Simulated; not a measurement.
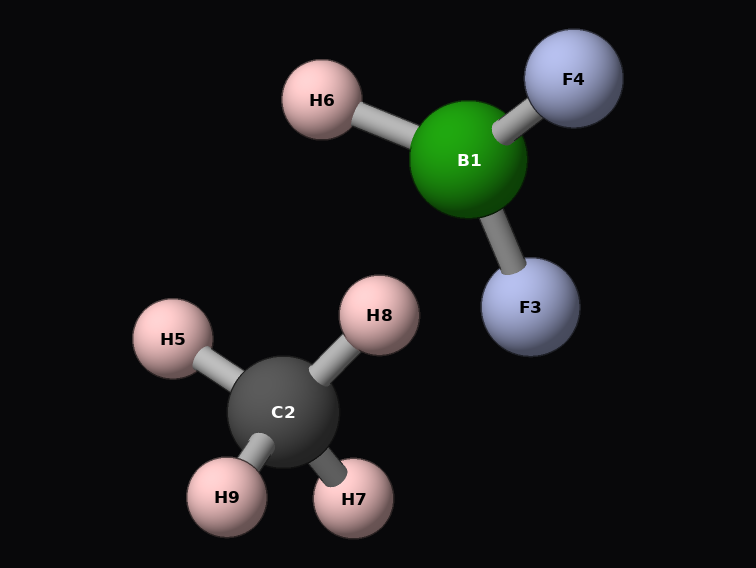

The questions are on Mulliken charges. The geometry was computed by an optimisation with PBE0-D4/def2-TZVP. Properties computed with RKS PBE0-D4/def2-TZVP.

Question: Which atom carries the highest charge (most positive or least negative)?

Answer: B1 (0.44 e).

Question: And the lowest?

Answer: C2 (−0.56 e).

Give the Mulliken charges atom by atom.

| atom | value (e) |
| --- | --- |
| B1 | 0.44 |
| C2 | −0.56 |
| F3 | −0.22 |
| F4 | −0.22 |
| H5 | 0.13 |
| H6 | −0.01 |
| H7 | 0.14 |
| H8 | 0.14 |
| H9 | 0.14 |

Mulliken values depend strongly on the basis set and can even reverse the polarity of a bond.

Timing: the PBE0-D4/def2-TZVP run behind this (9 atoms in its input) took 98 s of wall time on 4 threads of Arm Neoverse V1. The host was shared, and the program was a development build.
